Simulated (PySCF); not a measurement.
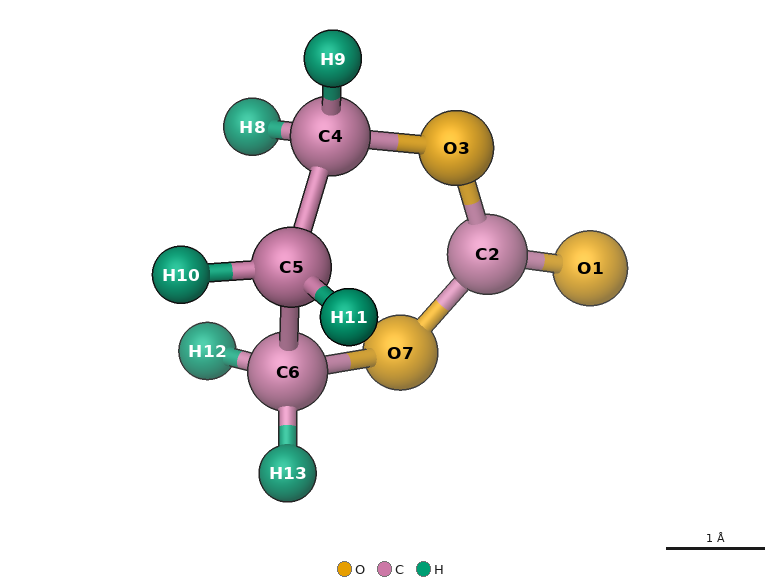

Orthographic view. Atoms fade into the background with distance from the viewer. Geometry: a frame of a GFN2-xTB molecular-dynamics simulation, not a minimum.

Give the geometry as a Z-matrix, atoms in numerical order, with these reference atoms: 2 to 1; 3 to 2, 1; 4 to 3, 2, 1; 5 to 4, 3, 2; 6 to 5, 4, 3; 7 to 2, 1, 3; 8 to 4, 3, 2; 9 to 4, 8, 5; 10 to 5, 4, 8; 11 to 5, 10, 6; 12 to 6, 7, 2; 13 to 6, 12, 7.

```
O  
C    1   1.220
O    2   1.258   1   122.1
C    3   1.418   2   118.7   1   174.5
C    4   1.519   3   108.5   2    33.7
C    5   1.544   4   110.3   3   -60.3
O    2   1.374   1   112.2   3   164.5
H    4   1.026   3   117.9   2   -74.3
H    4   1.147   8   113.5   5  -115.3
H    5   1.162   4   113.6   8   -43.4
H    5   1.144  10   108.3   6  -105.7
H    6   1.058   7   104.1   2   115.1
H    6   1.097  12   111.8   7  -116.2
```

Run time: the PBE0/pcSseg-1 NMR shielding run behind this (13 atoms in its input) took 39 s of wall time on one thread (processor not recorded).
